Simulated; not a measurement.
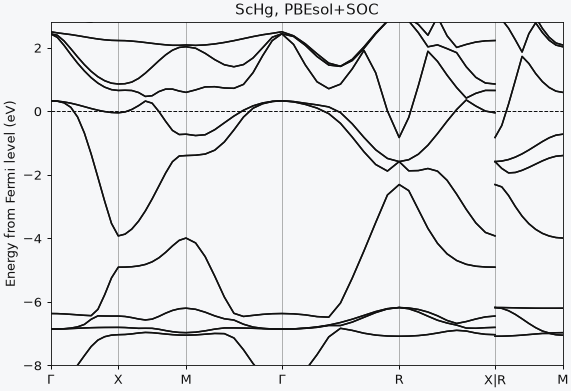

Band structure. Energies are counted from the Fermi level.

### Which Bravais lattice do the labels of the path belong to?

A simple cubic lattice: the path Γ–X–M–Γ–R–X|R–M runs through the special points of its Brillouin zone.

System: ScHg, space group Pm-3m, 2 atoms in the cell, CsCl type.

```xyz
2
Lattice="3.4800 0.0000 0.0000 0.0000 3.4800 0.0000 0.0000 0.0000 3.4800" Properties=species:S:1:pos:R:3 pbc="T T T"
Sc    0.0000    0.0000    0.0000
Hg    1.7400    1.7400    1.7400
```

Computed with an electronic-structure code: DFT PBEsol, spin-orbit coupling, plane waves, PAW, 8×8×8 k mesh, 420 eV cutoff, Gaussian smearing of 0.05 eV.

### Metal, semiconductor or insulator?

A metal: 6 spinor bands cross the Fermi level along this path (the two partners of a degenerate pair count as two).

### On which lines of the path do bands cross the Fermi level?

Bands cross the Fermi level on every line of the path.

### Which levels at M lie nearest to the Fermi level?

At M the nearest levels lie 0.72 eV below and 0.60 eV above the Fermi level.

Run time: the PBEsol single point with spin-orbit coupling behind this (2 atoms in its input) took 5.1 s (wall time) on 4 threads of AMD EPYC 9R45 (Zen 5), with a peak memory of 0.66 GiB. The host was shared, and the program was a development build.
